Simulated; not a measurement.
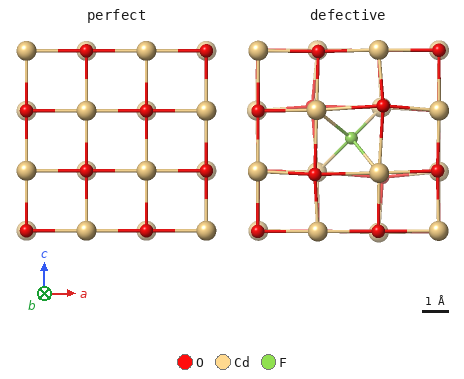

Left: perfect CdO. Right: the same region with one point defect, after relaxing the atoms in a supercell of 64 sites. Style: ball-and-stick. Shown: the atoms within 6.0 Å of one point, in a slice 4.2 Å thick across the line of sight, along the b axis.

These are results of DFT, PBEsol, PAW, plane waves, not measurements. Set-up: plane-wave cutoff 420 eV; k-point mesh 1 × 1 × 1; mesh shifted by (0.25, 0.25, 0.25); collinear spin. Fermi-Dirac smearing of 0.01 eV. A uniform background neutralises the charged cell. The axes drawn are those of the host's conventional cell.

> Which defect is it?

An extra fluorine atom is put between the host's atoms (an interstitial).

The charge state of the cell is +1.

> What does the relaxation do around it?

The F atom starts with 4 O at 2.03 Å, 4 Cd at 2.03 to 2.04 Å around its place and ends with 4 Cd at 2.10 to 2.20 Å, 4 O at 2.33 to 2.44 Å. Of the host's atoms, an oxygen atom moves furthest from its site, by 0.39 Å. The F atom itself moves 0.17 Å from where it was put. The cell's net moment is 2.00 μB.

Limits of the set-up: the cell is charged, on a uniform background, and energies carry no finite-size correction.

Cost: the PBEsol relaxation behind this (65 atoms in its input) took 6.6 s on one NVIDIA GB200 GPU, with 8 threads of Arm Neoverse V2. The command was `dft run in.yaml --threads 8 --pin off --max-ram 118750MiB --runs-dir r --events-out ev --progress --plain --backend cuda --devices 0, --max-vram 170GiB`. The machine was shared with other jobs. The program was a development build.
